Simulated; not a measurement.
## Single-point calculation of SnSi2

SnSi2 (P-3m1, 6 atoms in the cell), computed with DFT, PBE, plane waves, PAW, no spin polarisation.

The structure was built on a prototype by a generator. The geometry comes from this level: r2SCAN. It belongs to a series of runs on one base structure; here: basis.ecutwfc = 350. Figures and captions count atoms from 1; the log counts them from 0 in places.

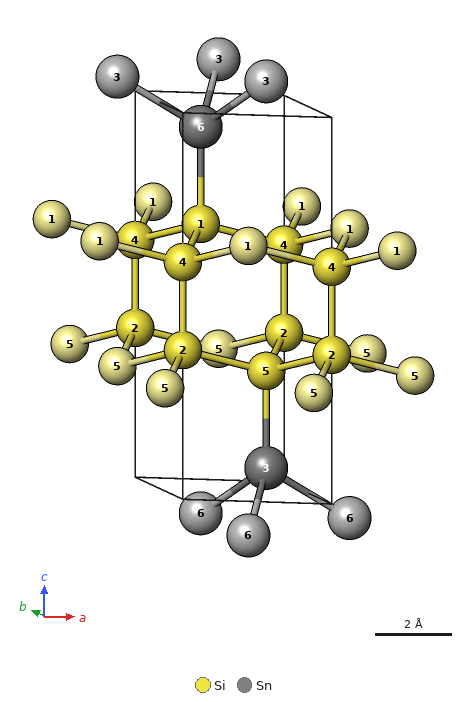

Figure 1. The input geometry (ball-and-stick view of the cell of the calculation, seen slightly off an axis; neighbours outside the cell are drawn fainter; atoms are numbered from 1 in the order of the input). Near neighbours in the crystal (not all of them lie inside the picture): Si has 3 Si at 2.41 Å and 1 Sn at 2.60 Å; Si has 4 Si at 2.35 to 2.41 Å; Sn has 1 Si at 2.60 Å and 3 Sn at 2.74 Å.

### The input
```yaml
crystal:
  lattice:
    - [4.0183912591, 0.0, 0.0]
    - [-2.0091956296, 3.4800289127, 0.0]
    - [0.0, 0.0, 10.3416757111]
  atoms:
    - { symbol: Si, position: [0.3333333333, 0.6666666667, 0.6785892555] }
    - { symbol: Si, position: [0.0, 0.0, 0.3862205736] }
    - { symbol: Sn, position: [0.6666666667, 0.3333333333, 0.0703173589] }
    - { symbol: Si, position: [0.0, 0.0, 0.6137794264] }
    - { symbol: Si, position: [0.6666666667, 0.3333333333, 0.3214107445] }
    - { symbol: Sn, position: [0.3333333333, 0.6666666667, 0.9296826411] }
kpoints:
  mp_grid: { grid: [6, 6, 2] }
hamiltonian:
  xc: pbe
scf:
  occupations: { method: fermi_dirac, width: 0.02 }
  n_extra_bands: 5
output:
  forces: true
  stress: true
  eigenvalues: true
basis:
  ecutwfc: 350
```

Hardware: 4 threads of Arm Neoverse N1, 16 GiB of memory available, shared host.

Command:
```bash
dft run input.yaml --threads 4 --pin off --max-ram 4608MiB --backend cpu --events-out ev --progress --plain --runs-dir out
```

### The program's output
```
Warning: basis.ecutwfc = 350 eV is below the records' recommended 420 eV, and the density's cutoff is lower with it unless basis.ecutrho_ratio is high enough to keep the records' density cutoff: compare with a run at a higher cutoff
scf.n_extra_bands = 5 over 22 filled bands (N_el = 44.0): the run solves 27 bands
Engine: dft, aarch64-unknown-linux-gnu
Pseudopotentials: kind: paw
Pseudopotential: Si, paw, valence charge 4, recommended cutoff 420 eV (normal), Si.paw
Pseudopotential: Sn, paw, valence charge 14, recommended cutoff 420 eV (normal), Sn.paw
Functional definition: PBE
  parameter kappa = 0.804
  parameter beta = 0.06672455060314922
  exchange = pbe_x(kappa = kappa, mu = beta*pi^2/3)
  correlation = pbe_c(beta = beta)
Crystal: 6 atoms, lattice volume = 144.619 Å³
Basis set: ecut = 350 eV, 2143 PW (Γ), exchange–correlation on 50×50×128 points (8 copies of the dense FFT grid, shifted against one another)
Bands: 27, of which v1, the nominal top of the filled ones, is band 22 counted from 1 (21 counted from 0)
Symmetry: 12 space group operations
Space group: P-3m1 (ITA 164), of the structure as read, at distance tolerance 5.2e-5 Å
k-points: 14 of 72
Non-local potential: Si, projectors of the file, l = 0: 2, l = 1: 2, l = 2: 2
Non-local potential: Sn, projectors of the file, l = 0: 2, l = 1: 2, l = 2: 2, l = 3: 2
PAW form: soft (Blöchl's): semilocal exchange-correlation on the pseudo side does not see the compensation charge
PAW one-centre angular grid: Si, 110 points (default); XC on 64 Gauss nodes
PAW one-centre angular grid: Sn, 590 points (default); XC on 64 Gauss nodes
Initial density: superposition of atomic densities (neutral atoms: chi_scale 0, normalization atom), corrected by the library's trained network
Initial wavefunctions: pseudopotential atomic-orbital guess
Functional: x = pbe(κ = 0.804, μ = 0.2195149727645171), c = pbe(β = 0.06672455060314922)
SCF iter   1: F=—  HF=-14590.422332 eV  |F-HF|=—  |Δ(HF+E_count)|=         —  Δρ=2.59e-3  dr2=2.07e-2  ethr=1.77e-3  ⟨swp⟩=7.3  Hψ=1915  notcnv=0
preconditioner: auto → Kerker (q_TF=auto, 2.237 Å⁻¹)  [metal: Δε(μ)=0.013 eV  Ē_g=7.091 eV  σ=0.020 eV  W_gap=0.16  n_scr=36 (ndim 8)  ℏωp=15.1 eV  f_vac=0.000  D(μ)=5.02/eV (n_scr^D=38)]
SCF iter   2: F=—  HF=-14590.421548 eV  |F-HF|=—  |Δ(HF+E_count)|=   7.84e-4  Δρ=1.57e-3  dr2=5.25e-3  ethr=4.71e-5  ⟨swp⟩=2.6  Hψ=646  notcnv=0  defer=8
SCF iter   3: F=—  HF=-14590.421000 eV  |F-HF|=—  |Δ(HF+E_count)|=   5.48e-4  Δρ=3.73e-4  dr2=3.60e-4  ethr=1.19e-5  ⟨swp⟩=2.0  Hψ=545  notcnv=0  defer=8
SCF iter   4: F=—  HF=-14590.421014 eV  |F-HF|=—  |Δ(HF+E_count)|=   1.36e-5  Δρ=1.33e-4  dr2=8.46e-5  ethr=8.19e-7  ⟨swp⟩=2.3  Hψ=588  notcnv=0  defer=8
SCF iter   5: F=—  HF=-14590.420882 eV  |F-HF|=—  |Δ(HF+E_count)|=   1.32e-4  Δρ=4.61e-5  dr2=2.22e-5  ethr=1.92e-7  ⟨swp⟩=2.8  Hψ=576  notcnv=0  defer=8
SCF iter   6: F=—  HF=-14590.420885 eV  |F-HF|=—  |Δ(HF+E_count)|=   3.07e-6  Δρ=2.05e-5  dr2=4.97e-6  ethr=5.05e-8  ⟨swp⟩=1.9  Hψ=430  notcnv=0  defer=8
SCF iter   7: F=—  HF=-14590.420885 eV  |F-HF|=—  |Δ(HF+E_count)|=   7.29e-8  Δρ=4.49e-6  dr2=1.02e-7  ethr=1.13e-8  ⟨swp⟩=1.4  Hψ=382  notcnv=0  defer=8
SCF iter   8: F=-14590.420885 eV  HF=-14590.420885 eV  |F-HF|=3.95e-10  |Δ(HF+E_count)|=   4.07e-9  Δρ=1.91e-6  dr2=8.28e-9  ethr=2.27e-10  ⟨swp⟩=7.8  Hψ=1456  notcnv=0
SCF 1 converged in 8 iterations: F = -14590.420885 eV  dr2 = 8.28e-9
  greatest PAW one-centre occupation: 0.990 electrons in one spin orbital (limit 2), on the Sn atom at site 5 (counted from 0), in its partial waves of l = 2
```

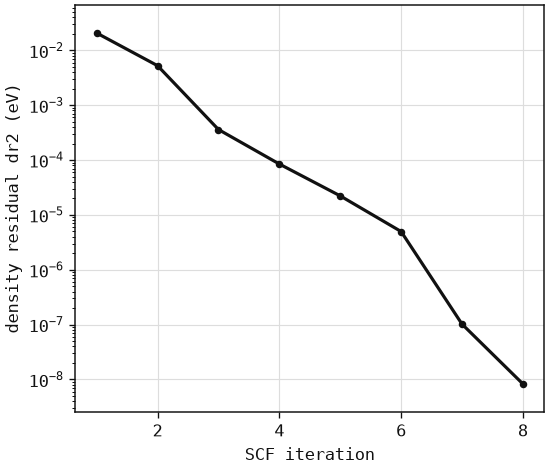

Figure 2. Convergence of the self-consistent field: density residual dr2 against the SCF iteration. The residual falls at every step.

```
SCF converged after 8 iterations
Free energy (F): -14590.420885 eV
Harris-Foulkes:  -14590.420885 eV  (|F-HF|=3.95e-10)
Internal energy: -14590.415569 eV  (E = F + TS)
E sigma→0 (E₀):  -14590.418227 eV
Entropy (-TS):   -0.005316 eV (-0.886 meV/atom)
Fermi energy:    7.818181 eV
--- Per-component energies (eV) ---
  E_band       = -224.211086
  E_kinetic    = 534.142996
  E_local      = -3814.981510  (includes V_loc(G=0)·N_el)
  E_nonlocal   = 38.757631
  E_hartree    = 2060.071314
  E_xc         = -984.142232
  E_vxc        = -377.166151  (∫ρ·V_xc dr)
  E_paw        = -10326.318565  (= ΣΔE_a)
  E_vpaw       = -725.103897  (= ΣTr[D̂ρ^β])
  E_aug_tail   = 0.000068  (compensation charges beyond the density's cutoff)
  E_ewald      = -2097.945270
  E_smearing   = -0.005316  (= −TS)
  E_closure    = -0.000000  (closes the sum)
  Σ components = -14590.420885   (vs F -14590.420885, Δ=0.00e0)
--- Forces (eV/Å), atoms counted from 1 ---
  atom   1  Si     0.00000000     0.00000000    -0.16534349
  atom   2  Si     0.00000000     0.00000000    -0.05930235
  atom   3  Sn     0.00000000     0.00000000     0.35442777
  atom   4  Si    -0.00000000    -0.00000000     0.05930235
  atom   5  Si     0.00000000    -0.00000000     0.16534349
  atom   6  Sn     0.00000000    -0.00000000    -0.35442777
  max |Σ_I F_I| component: 5.55e-17 eV/Å
--- Stress (GPa, compression-positive) ---
        1.330022       0.000000       0.000000
        0.000000       1.330022       0.000000
        0.000000       0.000000       2.324039
  P = ⅓ Tr σ = 1.6614 GPa (16.614 kbar)
--- Band table (eV; the first three rows and the last of 14) ---
  k-point 0: bands = ["-14.3365", "-14.3365", "-14.1392", "-14.1392", "-14.1306", "-13.8708", "-13.8247", "-13.8247", "-13.6863", "-13.6863", "-4.3249", "-3.0674", "-3.0540", "1.6755", "1.7613", "5.6960", "5.6960", "6.2857", "6.2857", "6.8877", "7.8966", "8.3206", "8.6115", "8.6115", "8.7164", "9.5852", "9.5852"]
  k-point 1: bands = ["-14.3365", "-14.3365", "-14.1392", "-14.1392", "-14.1306", "-13.8708", "-13.8247", "-13.8247", "-13.6863", "-13.6863", "-4.1812", "-3.7433", "-2.2967", "0.3119", "4.3167", "4.4934", "5.6795", "5.6795", "6.3289", "6.3289", "7.8203", "8.3977", "8.3977", "8.5174", "10.0768", "10.0768", "10.1074"]
  k-point 2: bands = ["-14.3306", "-14.3041", "-14.1438", "-14.1135", "-14.1095", "-13.8813", "-13.8419", "-13.8284", "-13.7285", "-13.6889", "-4.0299", "-2.7726", "-2.7392", "1.7444", "1.7943", "4.0626", "4.6376", "5.1801", "5.9811", "6.2088", "6.7024", "7.8527", "8.7506", "8.7945", "9.1700", "10.3028", "10.4293"]
  k-point 13: bands = ["-14.3101", "-14.0804", "-14.0804", "-14.0568", "-14.0311", "-14.0311", "-13.8947", "-13.8789", "-13.8789", "-13.7127", "-1.6441", "-1.1375", "-1.1375", "0.4016", "0.6527", "0.6527", "3.1974", "3.1974", "4.1069", "4.5418", "4.6032", "4.6032", "9.7161", "9.7161", "9.7776", "10.3280", "10.3280"]
```

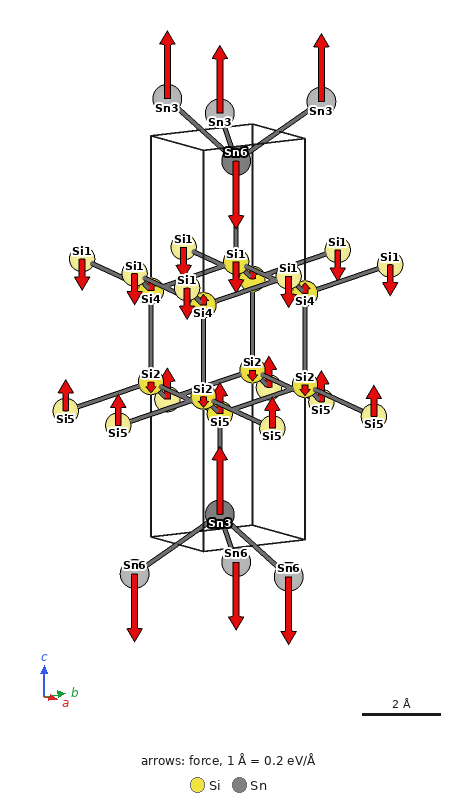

Figure 3. Forces on the atoms as red arrows (ball-and-stick view of the cell of the calculation, seen at an oblique angle; neighbours outside the cell are drawn fainter; atoms are numbered from 1 in the order of the input). The largest act on Sn3, Sn6 (0.35 eV/Å); Si1, Si5 (0.17 eV/Å). The geometry is not a stationary point of this energy.

### Summary

```tsv
quantity	value
outcome	converged
space group (tolerance 0.01 Å)	P-3m1 (164)
electrons treated	44
free energy	−14590.4209 eV
Fermi energy	7.818 eV
band gap	none (metallic)
pressure	1.66 GPa
largest force (length of the vector)	0.354 eV/Å
wall time	1.5 s (CPU time 5.1 s)
peak memory	0.42 GiB
```

Settings chosen away from the usual ones: basis.ecutwfc = 350. The program warns: the cutoff is below the recommended one.
